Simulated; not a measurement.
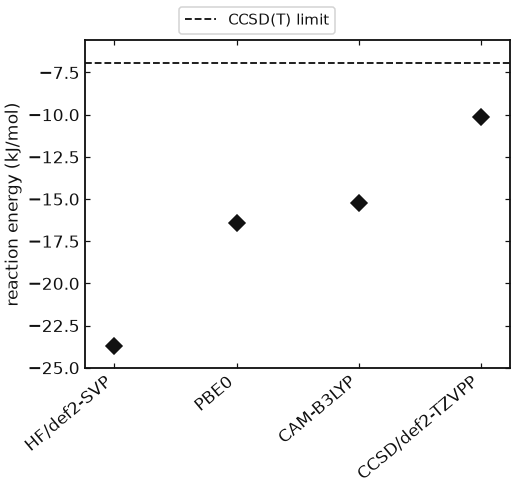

Electronic reaction energy of C₂H₂F₄O (FCOC(F)(F)F) + H₂O (O) → CHF₃O (OC(F)(F)F) + CH₃FO (OCF) (SMILES in brackets) at several levels (functionals in def2-TZVPP unless a basis is named), isolated molecules at PBE0-D4 triple-zeta geometries, minima by their frequencies, no zero-point or thermal terms. The line is frozen-core CCSD(T) at the basis limit (MP2 extrapolated from triple and quadruple zeta, plus CCSD(T) less MP2 in a smaller set). The distance of HF/def2-SVP and CCSD/def2-TZVPP to the limit includes basis error.

Q: What do zero-point energy and temperature add?

A: Zero-point change 5.8 kJ/mol; at 298.15 K and 1 bar the CCSD(T) limit plus thermal terms gives an enthalpy of reaction of −4.4 and a free energy of −9.2 kJ/mol (harmonic PBE0-D4 modes, ideal gas).

Q: Give the values.

A:
```tsv
level	kJ/mol	less CCSD(T) limit
HF/def2-SVP	−23.7	−16.8
PBE0	−16.4	−9.5
CAM-B3LYP	−15.2	−8.3
CCSD/def2-TZVPP	−10.1	−3.2
CCSD(T) limit	−6.9	0.0
```

Note: one conformer of each flexible molecule.
